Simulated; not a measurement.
# Al(111) + 1 ML Se (top) / vacuum / Al(111) under bias, part 2 of 2

Does a monolayer on one electrode make the current depend on the sign of the bias? Case: Al(111) + 1 ML Se (top) / vacuum / Al(111).

unnamed code; plane-wave DFT, PBE, PAW files; relaxation of a short slab with its outermost layers held (the session's first sound run).

So far. Step 2 (Relaxing the junction's middle): The largest force component on a free atom ends at 0.0052 eV/Å, under the tolerance of 0.03, after 4 steps.

**3. Under bias**

This step: plane-wave DFT, PBE, PAW files; density and current solved under bias between two reservoirs (Landauer), middle relaxed in a short slab, bulk layers laid on.

System of this step: Al(111) + 1 ML Se (top) / vacuum / Al(111). The cell holds 28 atoms: 27 Al and 1 Se. Its edges and angles: a = 2.862 Å, b = 2.862 Å, c = 78.945 Å, α = 90.0°, β = 90.0°, γ = 120.0°. It derives from Al. Regions: left lead, 15 atoms (14 Al and 1 Se); right lead, 13 atoms (13 Al). Vacuum lies along c.

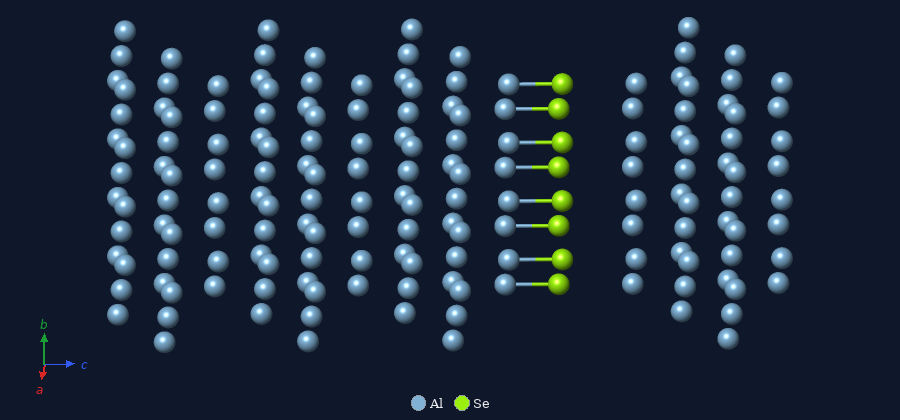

The cell of this step (aluminium light blue, selenium green). Drawn is a stretch of 32 Å of the 65 Å that the atoms span along c, seen along the normal of the bc plane, with neighbouring cells across it.

The input, input.yaml:

```yaml
crystal:
  lattice:
    - [2.862347037, 0.0, 0.0]
    - [-1.4311735185, 2.4788652485, 0.0]
    - [0.0, 0.0, 78.9445766775]
  atoms:
    - { symbol: Al, position: [0.6666666667, 0.3333333333, 0.0886698022] }
    - { symbol: Al, position: [0.0, 0.0, 0.1182740723] }
    - { symbol: Al, position: [0.3333333333, 0.6666666667, 0.1478783424] }
    - { symbol: Al, position: [0.6666666667, 0.3333333333, 0.1774826125] }
    - { symbol: Al, position: [0.0, 0.0, 0.2070868825] }
    - { symbol: Al, position: [0.3333333333, 0.6666666667, 0.2366911526] }
    - { symbol: Al, position: [0.6666666667, 0.3333333333, 0.2662954227] }
    - { symbol: Al, position: [0.0, 0.0, 0.2958996928] }
    - { symbol: Al, position: [0.3333333333, 0.6666666667, 0.3255039628] }
    - { symbol: Al, position: [0.6666666667, 0.3333333333, 0.3551082329] }
    - { symbol: Al, position: [0.0, 0.0, 0.384712503] }
    - { symbol: Al, position: [0.3333333333, 0.6666666667, 0.4143167731] }
    - { symbol: Al, position: [0.6666666667, 0.3333333333, 0.4449339744] }
    - { symbol: Al, position: [0.0, 0.0, 0.475709313] }
    - { symbol: Se, position: [0.0, 0.0, 0.5088904227] }
    - { symbol: Al, position: [0.0, 0.0, 0.5546927601] }
    - { symbol: Al, position: [0.3333333333, 0.6666666667, 0.5856832269] }
    - { symbol: Al, position: [0.6666666667, 0.3333333333, 0.615287497] }
    - { symbol: Al, position: [0.0, 0.0, 0.6448917671] }
    - { symbol: Al, position: [0.3333333333, 0.6666666667, 0.6744960372] }
    - { symbol: Al, position: [0.6666666667, 0.3333333333, 0.7041003072] }
    - { symbol: Al, position: [0.0, 0.0, 0.7337045773] }
    - { symbol: Al, position: [0.3333333333, 0.6666666667, 0.7633088474] }
    - { symbol: Al, position: [0.6666666667, 0.3333333333, 0.7929131175] }
    - { symbol: Al, position: [0.0, 0.0, 0.8225173875] }
    - { symbol: Al, position: [0.3333333333, 0.6666666667, 0.8521216576] }
    - { symbol: Al, position: [0.6666666667, 0.3333333333, 0.8817259277] }
    - { symbol: Al, position: [0.0, 0.0, 0.9113301978] }
kpoints:
  mp_grid: { grid: [8, 8, 1] }
hamiltonian:
  xc: pbe
scf:
  occupations: { method: fermi_dirac, width: 0.1 }
  max_iter: 80
output:
  current_voltage:
    leads: [[4, 5], [22, 23]]
    bias: [0.5, -0.5, 1.0, -1.0]
    kmesh: [18, 18]
    de: 0.036
    electrode_ends: [14, 15]
  write_potential: true
  write_density: true
  volumetric_format: npy
  elf: true
```

Run with:

```console
> dft run input.yaml --threads 8 --pin off --max-ram 14336MiB --backend cpu --events-out ev --progress --plain --runs-dir out
```

Numbers of over 12 decimals in the logs are rounded to 6 here.

What it wrote:

```text
[...]
Crystal: 28 atoms, lattice volume = 560.141 Å³
Basis set: ecut = 420 eV, 10979 PW (Γ)
Bands: 77, of which v1, the nominal top of the filled ones, is band 49 counted from 1 (48 counted from 0)
Symmetry: 6 space group operations
[...]
k-points: 10 of 64 (time reversal used)
[...]
SCF iter   1: F=—  HF=-19980.948895 eV  |F-HF|=—  |Δ(HF+E_count)|=         —  Δρ=6.51e-3  dr2=2.15e2  ethr=1.77e-3  ⟨swp⟩=13.0  Hψ=4924  notcnv=0  defer=33
[...]
SCF iter   8: F=-19980.484765 eV  HF=-19980.484765 eV  |F-HF|=1.67e-9  |Δ(HF+E_count)|=   1.07e-8  Δρ=4.05e-7  dr2=3.21e-9  ethr=1.03e-10  ⟨swp⟩=45.9  Hψ=5052  notcnv=0
SCF 1 converged in 8 iterations: F = -19980.484765 eV  dr2 = 3.21e-9
[...]
bias +0 V, iteration  1: dr2 4.03e-2 eV, mean Fermi level 6.0543 eV
bias +0 V, iteration  2: dr2 2.08e-4 eV, mean Fermi level 6.0576 eV
bias +0 V, iteration  3: dr2 4.44e-5 eV, mean Fermi level 6.0574 eV
bias +0 V, iteration  4: dr2 1.68e-6 eV, mean Fermi level 6.0575 eV
bias +0 V, iteration  5: dr2 8.55e-7 eV, mean Fermi level 6.0576 eV
bias +0 V, iteration  6: dr2 9.77e-9 eV, mean Fermi level 6.0576 eV
bias +0.5 V, iteration  1: dr2 1.73e2 eV, mean Fermi level 6.0217 eV
bias +0.5 V, iteration  2: dr2 7.92e0 eV, mean Fermi level 6.0363 eV
bias +0.5 V, iteration  3: dr2 1.51e-1 eV, mean Fermi level 6.0428 eV
bias +0.5 V, iteration  4: dr2 6.64e-4 eV, mean Fermi level 6.0431 eV
bias +0.5 V, iteration  5: dr2 1.72e-4 eV, mean Fermi level 6.0431 eV
bias +0.5 V, iteration  6: dr2 1.01e-3 eV, mean Fermi level 6.0427 eV
bias +0.5 V, iteration  7: dr2 2.22e-4 eV, mean Fermi level 6.0430 eV
bias +0.5 V, iteration  8: dr2 6.78e-6 eV, mean Fermi level 6.0429 eV
bias +0.5 V, iteration  9: dr2 3.22e-7 eV, mean Fermi level 6.0429 eV
bias +0.5 V, iteration 10: dr2 4.23e-8 eV, mean Fermi level 6.0429 eV
bias -0.5 V, iteration  1: dr2 1.33e-2 eV, mean Fermi level 6.0696 eV
bias -0.5 V, iteration  2: dr2 9.70e-4 eV, mean Fermi level 6.0708 eV
bias -0.5 V, iteration  3: dr2 1.74e-5 eV, mean Fermi level 6.0713 eV
bias -0.5 V, iteration  4: dr2 1.59e-6 eV, mean Fermi level 6.0715 eV
bias -0.5 V, iteration  5: dr2 1.91e-7 eV, mean Fermi level 6.0715 eV
bias -0.5 V, iteration  6: dr2 3.72e-8 eV, mean Fermi level 6.0715 eV
bias +1 V, iteration  1: dr2 3.03e-1 eV, mean Fermi level 6.0293 eV
bias +1 V, iteration  2: dr2 2.79e-2 eV, mean Fermi level 6.0275 eV
bias +1 V, iteration  3: dr2 8.15e-4 eV, mean Fermi level 6.0285 eV
bias +1 V, iteration  4: dr2 9.21e-5 eV, mean Fermi level 6.0289 eV
bias +1 V, iteration  5: dr2 1.06e-5 eV, mean Fermi level 6.0290 eV
bias +1 V, iteration  6: dr2 2.12e-6 eV, mean Fermi level 6.0292 eV
bias +1 V, iteration  7: dr2 1.29e-7 eV, mean Fermi level 6.0291 eV
bias +1 V, iteration  8: dr2 2.04e-9 eV, mean Fermi level 6.0291 eV
bias -1 V, iteration  1: dr2 1.93e-1 eV, mean Fermi level 6.0851 eV
bias -1 V, iteration  2: dr2 1.45e-2 eV, mean Fermi level 6.0852 eV
bias -1 V, iteration  3: dr2 1.82e-3 eV, mean Fermi level 6.0862 eV
bias -1 V, iteration  4: dr2 1.44e-4 eV, mean Fermi level 6.0862 eV
bias -1 V, iteration  5: dr2 9.47e-5 eV, mean Fermi level 6.0865 eV
bias -1 V, iteration  6: dr2 1.60e-6 eV, mean Fermi level 6.0864 eV
bias -1 V, iteration  7: dr2 1.18e-7 eV, mean Fermi level 6.0864 eV
bias -1 V, iteration  8: dr2 1.72e-8 eV, mean Fermi level 6.0864 eV
transmission: 164 of 1554 steps passed
transmission: 316 of 1554 steps passed
[...]
transmission: 1554 of 1554 steps passed
[...]
SCF converged after 8 iterations
Free energy (F): -19980.484765 eV
[...]
Internal energy: -19980.084933 eV  (E = F + TS)
E sigma→0 (E₀):  -19980.284849 eV
Entropy (-TS):   -0.399831 eV (-14.280 meV/atom)
Fermi energy:    6.058223 eV
[...]
--- Band table (eV; the first three rows and the last of 10) ---
  k-point 0: bands = [... 45 lower, 7.4140, 8.1896, 8.5068, 9.1973, 9.4398, 9.8711, 9.8711, 10.0090, ... 24 higher]
  k-point 1: bands = [... 45 lower, 7.7302, 7.8056, 8.5130, 8.8258, 9.2898, 9.5158, 9.7678, 10.3294, ... 24 higher]
  k-point 2: bands = [... 45 lower, 7.8577, 7.9545, 8.2063, 8.2226, 8.3143, 8.4931, 8.5106, 8.6216, ... 24 higher]
  k-point 9: bands = [... 45 lower, 4.8099, 4.9178, 4.9318, 4.9702, 5.0525, 5.0959, 5.1144, 5.3020, ... 24 higher]
--- Current–voltage curve ---
  leads      : [4, 5] from 7.00 to 32.71 and [22, 23] from 46.24 to 71.94 Å, reservoirs outside 23.36 and 55.58
  electrodes : end at 40.17 and 43.79 Å
  density    : 124 bands, filled at a thermal energy of 1.000e-1 eV; current at 300 K
  bias (V)   current (A)   every other point   every other energy   edges, levels   drop (V)   electrons moved   misfit (meV)   iterations
        +0      0.0000e0            0.0000e0             0.0000e0        0.0000e0     +0.000            0.00e0           21.4   6
      +0.5     8.8320e-6           8.6524e-6            8.8668e-6      6.8357e-10     +0.427           1.03e-2           23.6   10
      -0.5    -8.7977e-6          -8.6993e-6           -8.8179e-6      4.7400e-10     -0.432          -1.05e-2           21.1   6
        +1     1.7809e-5           1.7669e-5            1.7796e-5       5.1338e-8     +0.852           1.93e-2           23.5   8
        -1    -1.7609e-5          -1.7642e-5           -1.7595e-5      4.0843e-10     -0.870          -2.11e-2           22.1   8
  At 0 V the conductance is 1.7388e-5 S, 2.4506e14 S/m².
```

Run time: 64 s. Hardware: 8 threads of AMD EPYC 9R45, shared host; peak memory 3.1 GiB; 7.1 min of CPU time.

This step gave:

* free energy: -19980.4848 eV
* energy at zero smearing: -19980.2848 eV
* Fermi energy: 6.058 eV
* conductance at 0 V: 2.45e14 S/m²
* conductance at 0 V per cell: 0.2244 G₀
* current at 0.5 V: 8.83e-6 A
* voltage drop at 0.5 V: 0.4269 V
* current at -0.5 V: -8.80e-6 A
* voltage drop at -0.5 V: -0.4316 V
* current at 1 V: 1.78e-5 A
* voltage drop at 1 V: 0.8518 V
* current at -1 V: -1.76e-5 A
* voltage drop at -1 V: -0.8700 V
* cell area: 7.095 Å²
* I/V at the lowest positive bias, per cell: 0.2280 G₀

Cell area 7.095 Å². The current through one cell, I by bias:

```tsv
bias (V)	current through one cell, I (μA)
-1.000	-17.6
-0.500	-8.80
0.000	0
0.500	8.83
1.000	17.8
```

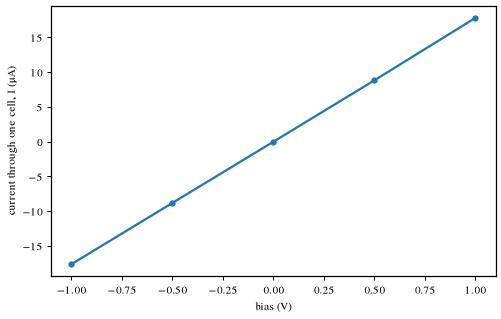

Current through one cell, I against bias.

Curves for up to five of the biases; the window between the two Fermi levels is ±V/2. Table of transmission per spin, zone mean by energy, zero at the mean Fermi level; read off at these points:

```tsv
energy (eV)	0 V	0.5 V	-0.5 V	1 V	-1 V
-0.72	-	-	-	0.265	0.209
-0.70	-	-	-	0.250	0.202
-0.60	-	-	-	0.222	0.208
-0.50	-	0.238	0.239	0.219	0.231
-0.40	-	0.223	0.224	0.223	0.210
-0.30	-	0.222	0.258	0.222	0.230
-0.29	-	0.222	0.261	0.222	0.234
-0.25	0.244	0.217	0.242	0.220	0.251
-0.20	0.221	0.222	0.225	0.221	0.234
-0.10	0.228	0.216	0.230	0.222	0.242
-0.07	0.228	0.217	0.244	0.216	0.249
-0.04	0.224	0.243	0.239	0.224	0.245
0.00	0.223	0.221	0.226	0.225	0.234
0.04	0.240	0.221	0.222	0.227	0.236
0.10	0.226	0.238	0.226	0.219	0.238
0.14	0.238	0.245	0.222	0.244	0.227
0.20	0.231	0.233	0.219	0.233	0.219
0.30	-	0.225	0.235	0.243	0.209
0.40	-	0.251	0.217	0.246	0.217
0.50	-	0.243	0.218	0.237	0.232
0.60	-	-	-	0.260	0.226
0.70	-	-	-	0.264	0.232
0.76	-	-	-	0.274	0.232
```

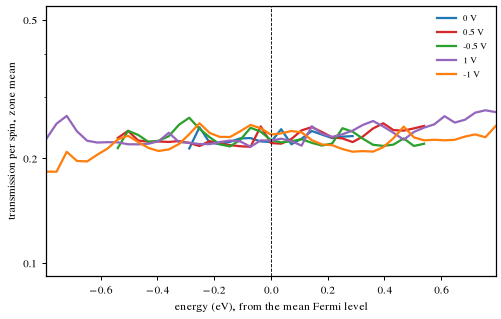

Transmission per spin, zone mean, plotted against energy.

Open channels of the leads at 0 V, zone mean against energy, zero at the Fermi level:

```tsv
energy (eV)	channels left	channels right
-0.288	1.28	1.28
-0.252	1.28	1.28
-0.216	1.28	1.28
-0.180	1.28	1.28
-0.144	1.35	1.35
-0.108	1.35	1.32
-0.072	1.32	1.32
-0.036	1.32	1.32
0.000	1.34	1.34
0.036	1.37	1.37
0.072	1.37	1.37
0.108	1.37	1.37
0.144	1.37	1.37
0.180	1.30	1.30
0.216	1.34	1.37
0.252	1.37	1.37
0.288	1.41	1.41
```

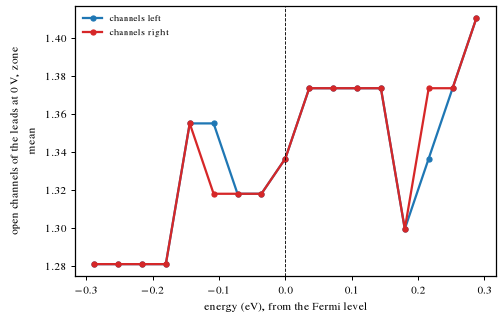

Open channels of the leads at 0 V, zone mean, plotted against energy.

Hartree potential energy less that at 0 V, planar mean against z:

```tsv
z (Å)	0.5 V (eV)	-0.5 V (eV)	1 V (eV)	-1 V (eV)
10	0.233	-0.233	0.468	-0.466
20	0.209	-0.206	0.418	-0.413
30	0.200	-0.197	0.399	-0.403
40	0.232	-0.237	0.420	-0.472
50	-0.223	0.232	-0.447	0.466
60	-0.240	0.243	-0.476	0.486
70	-0.263	0.264	-0.528	0.530
```

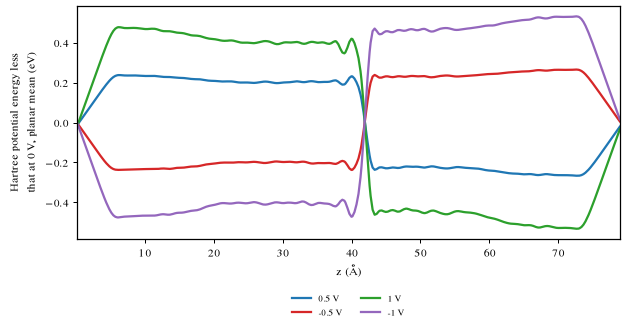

Hartree potential energy less that at 0 V, planar mean against z.

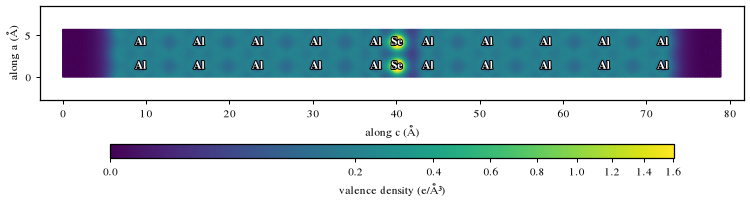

Valence density in the ca plane at fractional y = 1.000, with atoms of Al and Se within 0.2 Å of it. It is the smooth field of the valence electrons, not physical close to the nuclei. The map starts off the cell's origin, so that atoms lie inside it. The colour scale is stretched toward low values.

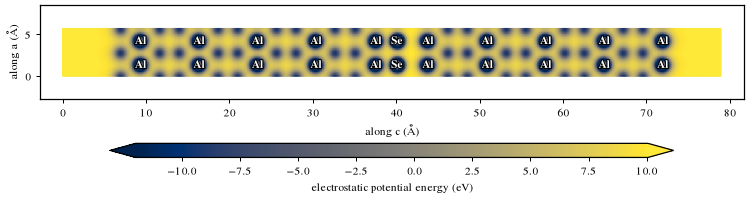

Electrostatic potential energy in the ca plane at fractional y = 1.000, with atoms of Al and Se within 0.2 Å of it. With pseudopotentials it is smooth inside the atoms' cores, unlike the true potential. The map starts off the cell's origin, so that atoms lie inside it.

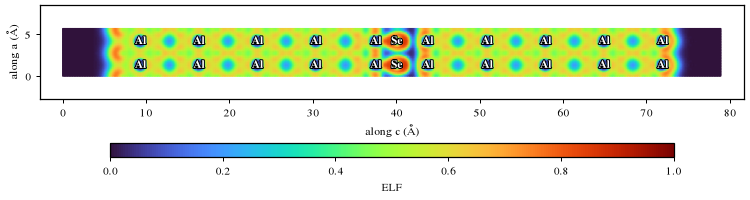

ELF in the ca plane at fractional y = 1.000, with atoms of Al and Se within 0.2 Å of it. It is the smooth field of the valence electrons, not physical close to the nuclei. The map starts off the cell's origin, so that atoms lie inside it.

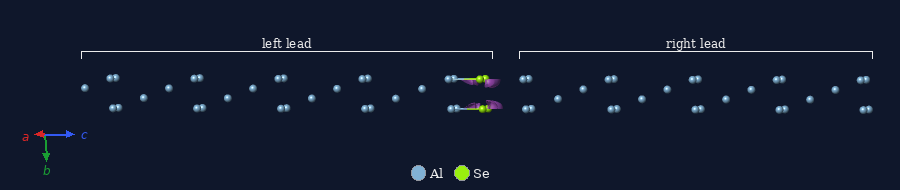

Surface of ELF = 0.78.

The biased cycles converged, and the potential of a lead differs from one period to the next by at most 24 meV, within some hundredths of an eV as wanted.

By hand: at 1 V the transmission averages 0.229 per spin between −V/2 and V/2, so I ≈ G0 T V = 7.748×10⁻⁵ S × 0.229 × 1 V = 1.8e-5 A, against 1.8e-5 A from the program's sum.

**4. Differences of the sweep**

This step: plane-wave DFT, PBE, PAW files; density and current solved under bias between two reservoirs (Landauer), differences of the sweep.

Table of dI/dV by differences by bias:

```tsv
bias (V)	dI/dV by differences (G0 a cell)
-0.750	0.227
-0.250	0.227
0.250	0.228
0.750	0.232
```

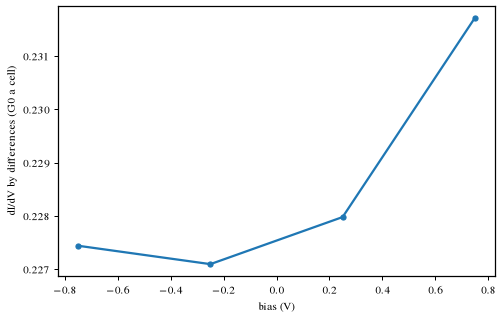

dI/dV by differences, plotted against bias.

Rectification, by row:

```tsv
|V| (V)	I(+V) / |I(-V)|
0.5	1.004
1	1.011
```

**5. What came out**

```
conductance at 0 V        : 2.5e14 S/m²
current density at -1 V   : -2.48e14 A/m²
current density at -0.5 V : -1.24e14 A/m²
current density at 0.5 V  : 1.24e14 A/m²
current density at 1 V    : 2.51e14 A/m²
voltage drop at 1 V       : 0.852 V
```

**Reading.** The junction passes 2.5e14 A/m² at 1 V and has a conductance of 2.5e14 S/m² at 0 V. With 0.22 G0 per surface cell the junction lies between tunnelling and contact. 85.2 % of the bias falls between the cuts in the two leads at 1 V, the rest at the reservoirs. From 0.5 to 1 V in size, I/V changes by a factor of 1.0 on the positive branch (near linear) and 1.0 on the negative one (near linear). At ±1 V the two directions differ by 1.1 % (0.15 % on the half mesh), too little to show a rectification. On every other k-point the current differs by up to 2.0 % (at 0.5 V), a sign, though no proof, that the mesh serves. After relaxation the Se layer stands 2.6 Å over the lower face and 3.6 Å under the upper one. A full monolayer in a 1×1 cell is an idealisation; many of these adsorbates order at lower coverage.

[Logs are printed without paths, hosts, clocks, repeated set-up lines and the standing remarks that a program may print on its own settings, such as how far it seeks lower states.]

[Hosts, paths, dates, database ids (printed as entryN), source tags and the programs' standing remarks are cut or masked in the printed files.]
